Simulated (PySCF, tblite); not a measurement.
# C5H5NS: bond homolysis, EPR parameters, part 4 of 4

tblite 0.8.0 and PySCF 2.14.0. Atoms count from 0. The steps go on from the part before.

### Step 26. Bond homolysis: M06-2X/def2-TZVP

This step combines the energies above: geometries from PBE0-D3(BJ)/def2-SVP, zero-point and thermal terms from GFN2-xTB.

The job: settings as JSON, then the geometry in Å.

```
{"job": {"kind": "bd", "cap": 6, "geom": {"xc": "PBE0", "basis": "def2-SVP", "d3": "d3bj", "grid": 1}, "level": {"xc": "M06-2X", "basis": "def2-TZVP", "grid": 3}}, "charge": 0, "multiplicity": 1}
S      3.040077     0.184337    -0.015425
C      1.380416     0.133263    -0.009922
C      0.501436     1.268612    -0.020260
C     -0.859570     1.123276    -0.014834
C     -1.456555    -0.167205     0.001290
C     -0.624034    -1.249163     0.011359
N      0.719321    -1.081071     0.005894
H      0.973844     2.250966    -0.032614
H     -1.497305     2.010957    -0.022992
H     -2.537519    -0.301566     0.005675
H     -0.979390    -2.281006     0.023980
H      1.336911    -1.888671     0.013310
```

Output (the driver's rows laid out field by field):

```text
homolysis bond by bond, M06-2X/def2-TZVP // PBE0-D3(BJ)/def2-SVP

row 1
  atoms                   2 7
  elements                C H
  length                  1.0901
  fragments               formula C5H4NS, charge 0, multiplicity 2, smiles S=c1[c]ccc[nH]1, kept yes, pieces 1, point_group Cs, largest_spin C 1.042; formula H, charge 0, multiplicity 2, smiles [H], kept yes, pieces 1
  electronic              504.04
  zero_kelvin             468.6
  enthalpy                475.18
  free_energy             438.51

row 2
  atoms                   4 9
  elements                C H
  length                  1.0893
  fragments               formula C5H4NS, charge 0, multiplicity 2, smiles S=c1cc[c]c[nH]1, kept yes, pieces 1, point_group Cs, largest_spin C 1.035; formula H, charge 0, multiplicity 2, smiles [H], kept yes, pieces 1
  electronic              510.17
  zero_kelvin             474.61
  enthalpy                481.34
  free_energy             444.36

row 3
  atoms                   5 10
  elements                C H
  length                  1.0914
  fragments               formula C5H4NS, charge 0, multiplicity 2, smiles S=c1ccc[c][nH]1, kept yes, pieces 1, point_group Cs, largest_spin C 0.994; formula H, charge 0, multiplicity 2, smiles [H], kept yes, pieces 1
  electronic              500.15
  zero_kelvin             466.46
  enthalpy                472.53
  free_energy             436.95

row 4
  atoms                   3 8
  elements                C H
  length                  1.093
  fragments               formula C5H4NS, charge 0, multiplicity 2, smiles S=c1c[c]cc[nH]1, kept yes, pieces 1, point_group Cs, largest_spin C 1.007; formula H, charge 0, multiplicity 2, smiles [H], kept yes, pieces 1
  electronic              490.1
  zero_kelvin             456.35
  enthalpy                462.61
  free_energy             426.67

row 5
  atoms                   6 11
  elements                N H
  length                  1.0167
  fragments               formula C5H4NS, charge 0, multiplicity 2, smiles S=C1C=CC=C[N]1, kept yes, pieces 1, point_group Cs, largest_spin S 0.834; formula H, charge 0, multiplicity 2, smiles [H], kept yes, pieces 1
  electronic              383.1
  zero_kelvin             349.86
  enthalpy                355.65
  free_energy             320.46
```

Wall time 18 min (1 thread of Arm Neoverse N1, shared host); peak memory 0.91 GiB.

Some single points behind these values are not shown above.

Dissociation energies (kJ/mol, gas phase, 298 K for the thermal columns):

```
  bond              fragments  electronic  enthalpy  free energy
 C2–H7  S=c1[c]ccc[nH]1 + [H]       504.0     475.2        438.5
 C4–H9  S=c1cc[c]c[nH]1 + [H]       510.2     481.3        444.4
C5–H10  S=c1ccc[c][nH]1 + [H]       500.1     472.5        436.9
 C3–H8  S=c1c[c]cc[nH]1 + [H]       490.1     462.6        426.7
N6–H11   S=C1C=CC=C[N]1 + [H]       383.1     355.6        320.5
```

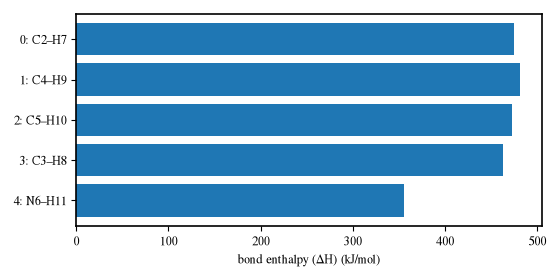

Dissociation energies, as enthalpies.

### Step 27. EPR parameters (C5H4NS radical, S=C1C=CC=C[N]1): UKS B3LYP, pcH-1 on C H N S

The job: settings as JSON, then the geometry in Å.

```
{"job": {"kind": "epr", "basis": "pcH-1"}, "charge": 0, "multiplicity": 2}
S      3.017766     0.235701    -0.026007
C      1.296590     0.091757    -0.015807
C      0.501194     1.261435    -0.021214
C     -0.882967     1.138071    -0.013158
C     -1.433776    -0.140363     0.000128
C     -0.565075    -1.243033     0.004789
N      0.751284    -1.140510    -0.002933
H      0.993192     2.235041    -0.031594
H     -1.521058     2.024927    -0.017166
H     -2.514978    -0.293133     0.006948
H     -0.975172    -2.259928     0.015410
```

Level: UKS B3LYP, pcH-1 on C H N S, non-relativistic, mean-field spin-orbit, GIAO.

Standard output:

```text
UKS, coarse grid
  cycle   1  E = -645.81211940  |g| = 2.71e-01
  cycle   2  E = -645.78629225  |g| = 3.77e-01
  cycle   3  E = -645.85506839  |g| = 7.77e-02
  cycle   4  E = -645.85719903  |g| = 4.64e-02
  cycle   5  E = -645.85822215  |g| = 1.72e-02
  cycle   6  E = -645.85841283  |g| = 7.20e-03
  cycle   7  E = -645.85845701  |g| = 2.89e-03
  cycle   8  E = -645.85846401  |g| = 1.98e-03
  cycle   9  E = -645.85846794  |g| = 5.87e-04
UKS, final grid
  cycle   1  E = -645.85846359  |g| = 8.77e-04
  cycle   2  E = -645.85846265  |g| = 1.64e-03
  cycle   3  E = -645.85846417  |g| = 1.63e-04
  cycle   4  E = -645.85846420  |g| = 1.27e-04
  cycle   5  E = -645.85846425  |g| = 4.67e-05
  cycle   6  E = -645.85846425  |g| = 1.60e-05
E = -645.85846425 Eh   <S^2> = 0.7659 (exact 0.7500)
g shifts (ppm)      1          2          3
  rmc          -214       -214       -214
  gc            -12         47         43
  oz_so          99      10374     294168
  total        -127      10209     293998
hyperfine (MHz)  atom isotope    a_iso     a_fc   dipolar eigenvalues
    0   33S      15.11      15.11    -72.98    -72.10    145.08
    1   13C     -27.57     -27.57    -11.69      5.04      6.66
    2   13C      15.34      15.34    -14.47    -13.95     28.42
    3   13C     -15.22     -15.22    -11.00      4.97      6.03
    4   13C      16.61      16.61    -15.07    -13.86     28.93
    5   13C     -12.94     -12.94     -8.07      3.38      4.69
    6   14N       3.07       3.07     -4.95     -4.60      9.55
    7    1H     -12.01     -12.01     -3.42     -2.25      5.66
    8    1H       4.36       4.36     -1.67     -0.68      2.35
    9    1H     -12.38     -12.38     -7.24     -0.57      7.82
   10    1H       2.81       2.81     -1.63      0.05      1.58
```

Run time: 72 s. Hardware: 1 thread of Arm Neoverse N1, shared host; peak memory 0.81 GiB.

Warnings kept with the result: orbitally degenerate or nearly so: second-order g, spin-orbit hyperfine and D do not apply.

Principal g values 2.00219, 2.01253, 2.29632; g(iso) = 2.10368, against 2.00232 for a free electron. They are not to be trusted: the run shows a large g shift, which the driver flags as unsure.

Hyperfine couplings, nucleus by nucleus at this fixed geometry (no averaging over rotations):

```
nuclei  isotope  a(iso) (MHz)  a(iso) (G, at g = 2.0023)  largest dipolar term (MHz)
    C1      13C         -27.6                       -9.8                       -11.7
    C4      13C          16.6                        5.9                        28.9
    C2      13C          15.3                        5.5                        28.4
    C3      13C         -15.2                       -5.4                       -11.0
    S0      33S          15.1                        5.4                       145.1
    C5      13C         -12.9                       -4.6                        -8.1
    H9       1H         -12.4                       -4.4                         7.8
    H7       1H         -12.0                       -4.3                         5.7
    H8       1H           4.4                        1.6                         2.4
    N6      14N           3.1                        1.1                         9.6
   H10       1H           2.8                        1.0                        -1.6
```

Mulliken spin populations:

```
atom  value (e)
  S0       0.80
  C1      -0.11
  C2       0.18
  C3      -0.09
  C4       0.19
  C5      -0.06
  N6       0.11
  H7      -0.01
  H8       0.00
  H9      -0.01
 H10       0.00
```

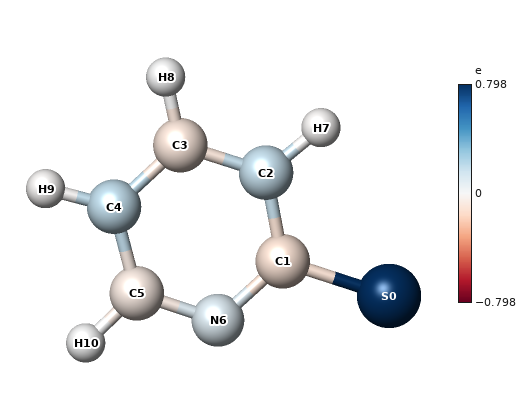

Mulliken spin populations, as colours on the atoms.

### Step 28. Spectra of the species

The job: settings as JSON, then the geometry in Å.

```
{"job": {"kind": "bd", "cap": 6, "geom": {"xc": "PBE0", "basis": "def2-SVP", "d3": "d3bj", "grid": 1}, "level": {"xc": "M06-2X", "basis": "def2-TZVP", "grid": 3}, "spectra": true}, "charge": 0, "multiplicity": 1}
S      3.040077     0.184337    -0.015425
C      1.380416     0.133263    -0.009922
C      0.501436     1.268612    -0.020260
C     -0.859570     1.123276    -0.014834
C     -1.456555    -0.167205     0.001290
C     -0.624034    -1.249163     0.011359
N      0.719321    -1.081071     0.005894
H      0.973844     2.250966    -0.032614
H     -1.497305     2.010957    -0.022992
H     -2.537519    -0.301566     0.005675
H     -0.979390    -2.281006     0.023980
H      1.336911    -1.888671     0.013310
```

Standard output:

```text
epr S=C1C=CC=C[N]1 +0: UKS B3LYP, pcH-1 on C H N S, non-relativistic, mean-field spin-orbit, GIAO
```

Run time: 72 s. Hardware: 1 thread of Arm Neoverse N1, shared host; peak memory 0.81 GiB.

This step only lists the spectra that were run on the species above.

### Step 29. Outcome

The summary covers parts 1 to 4.

| quantity | value |
| --- | --- |
| strongest single infrared mode (GFN2-xTB) | 1522 cm⁻¹, 215 km/mol |
| zero-point energy (GFN2-xTB) | 55.3 kcal/mol |
| point group | Cs |
| rotational constants (main isotopes) | 5.73, 1.66, 1.29 GHz |
| bond enthalpy (ΔH), C2–H7 (M06-2X/def2-TZVP) | 475.2 kJ/mol |
| bond enthalpy (ΔH), C4–H9 (M06-2X/def2-TZVP) | 481.3 kJ/mol |
| bond enthalpy (ΔH), C5–H10 (M06-2X/def2-TZVP) | 472.5 kJ/mol |
| bond enthalpy (ΔH), C3–H8 (M06-2X/def2-TZVP) | 462.6 kJ/mol |
| bond enthalpy (ΔH), N6–H11 (M06-2X/def2-TZVP) | 355.6 kJ/mol |

No mode is imaginary among the 30: a minimum at this level. The strongest single mode, at 1522 cm⁻¹, is carried by C4, C3, C5, C2. GFN2-xTB is a fitted tight-binding method: band positions and strengths are rough. Its intensities can rank the bands wrongly. Relaxing lowered the energy by 0.039 eV in 3 steps; the close pair that moved most is C3–H8, from 1.079 to 1.093 Å (PBE0/def2-SVP). At M06-2X/def2-TZVP the bond enthalpy (ΔH) runs from 355.6 kJ/mol (N6–H11) to 481.3 kJ/mol (C4–H9).
